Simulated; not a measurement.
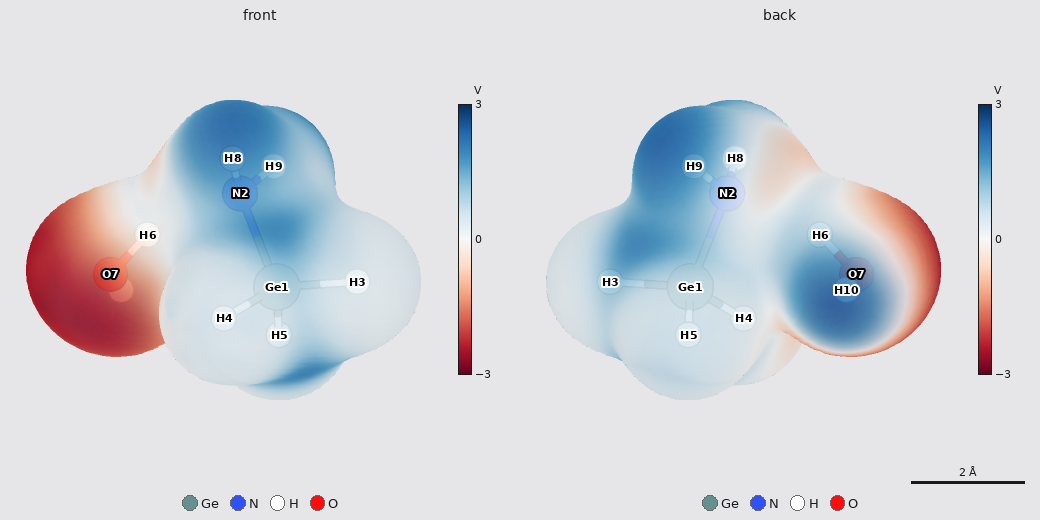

Figure. GeH₅N···H₂O. The molecular electrostatic potential painted on the density surface at 0.004 e/bohr³, seen from the front and from behind; red is negative and blue positive.

All numbers below come from UKS PBE0-D4/def2-SVP.

Input

```
crystal:
  periodic: [false, false, false]
  atoms:
    - { symbol: Ge, position_ang: [-0.460744, -0.883498, -0.59729] }
    - { symbol: "N", position_ang: [1.216175, -0.099769, -0.221433] }
    - { symbol: H, position_ang: [-0.356573, -1.995981, -1.674832] }
    - { symbol: H, position_ang: [-0.979537, -1.493042, 0.707136] }
    - { symbol: H, position_ang: [-1.364248, 0.227653, -1.148696] }
    - { symbol: H, position_ang: [0.147863, 1.179665, 1.379053] }
    - { symbol: O, position_ang: [-0.776392, 1.411126, 1.55699] }
    - { symbol: H, position_ang: [1.88548, -0.774681, 0.144382] }
    - { symbol: H, position_ang: [1.637243, 0.337305, -1.038812] }
    - { symbol: H, position_ang: [-0.949366, 2.091124, 0.893503] }
magnetization:
  spin_polarized: true
basis:
  gaussian: { orbitals: def2-SVP }
hamiltonian:
  xc: pbe0
  dispersion: d4
relax:
  f_tol: 0.03
  max_steps: 50
output:
  orbitals: {}
```

Command:

```sh
dft run input.yaml --threads 4 --pin off --max-ram 5120MiB --backend cpu --events-out ev --progress --plain --runs-dir out
```

The fields are those of the run's last geometry, not of the input's.

Question: Where is the surface potential most negative and most positive?

Answer: The most negative region (about −2.6 V, or −60 kcal/mol for a unit charge) lies over O7, the most positive (about +2.4 V, or +55 kcal/mol for a unit charge) over H8, H9 and H10. O7 is a likely acceptor of a hydrogen bond.

The PBE0-D4/def2-SVP relaxation behind this (10 atoms in its input) took 29 s on 4 threads of Arm Neoverse N1, with a peak memory of 0.28 GiB. The host was shared with other jobs. The program was a development build.
